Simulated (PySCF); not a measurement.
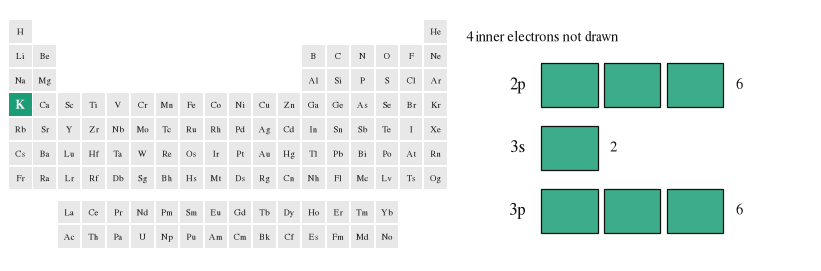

*Left, the place of potassium in the periodic table; right, the outer shells of the nominal configuration: a box for each of the 2l + 1 orbitals, shaded by the share of the shell that is filled, with the electron count at the right.*

**Run report: K⁺, atomic calculation**

System: K⁺, configuration 1s2 2s2 2p6 3s2 3p6, multiplicity 1.
Method: unrestricted r2SCANh, def2-TZVPPD, non-relativistic, point nucleus (PySCF).

**Input file**
```python
from pyscf import gto, scf, dft, mp, cc
import basis_set_exchange as bse
mol = gto.M(atom="K 0 0 0", charge=1, spin=0, symmetry="D2h",
            basis=gto.basis.parse(bse.get_basis("def2-TZVPPD", elements=["K"], fmt="nwchem")))
mf = dft.UKS(mol, xc="HYB_MGGA_XC_R2SCANH")
mf.irrep_nelec = {'Ag': (3, 3), 'B1u': (2, 2), 'B2u': (2, 2), 'B3u': (2, 2)}
mf.kernel()
```

The script is an equivalent of what the driver set up; the driver started from orbitals of its own, so the log can be shorter than this script's would be, and it computed the properties (radii, ⟨L²⟩, response) afterwards. It held the occupations shell by shell, which the script's counts by irreducible representation don't always enforce.

Hardware: 1 CPU thread, shared host.

**The program's output (extracts)**
```
damping factor = 0
level_shift factor = 0
DIIS = <class 'pyscf.scf.diis.CDIIS'>
diis_start_cycle = 1
diis_space = 10
diis_damp = 0
SCF conv_tol = 1e-09
SCF conv_tol_grad = None
number electrons alpha = 9  beta = 9
XC functionals = HYB_MGGA_XC_R2SCANH
    M. Bursch, H. Neugebauer, S. Ehlert, and S. Grimme.,  J. Chem. Phys. 156, 134105 (2022)
cycle= 1 E= -599.714665591672  delta_E= -0.00123  |g|= 0.00637  |ddm|= 0.0456
cycle= 2 E= -599.714680499916  delta_E= -1.49e-05  |g|= 0.00309  |ddm|= 0.0116
cycle= 3 E= -599.714684464662  delta_E= -3.96e-06  |g|= 3.64e-05  |ddm|= 0.00379
cycle= 4 E= -599.714684464809  delta_E= -1.47e-10  |g|= 2.55e-07  |ddm|= 1.73e-05
converged SCF energy = -599.714684464809  <S^2> = -1.2434498e-14  2S+1 = 1
```

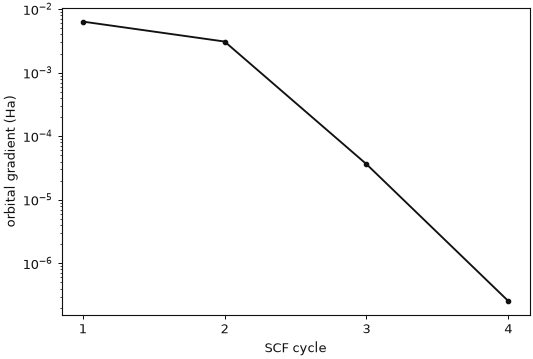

*Convergence: orbital gradient against the SCF cycle.*

The residual falls at every step. It goes from 0.0064 to 2.6×10⁻⁷ in 4 steps.

**Results in brief**

- outcome: converged
- total energy: −599.714684 hartree
- kinetic energy: 598.788988 hartree
- SCF iterations: 4
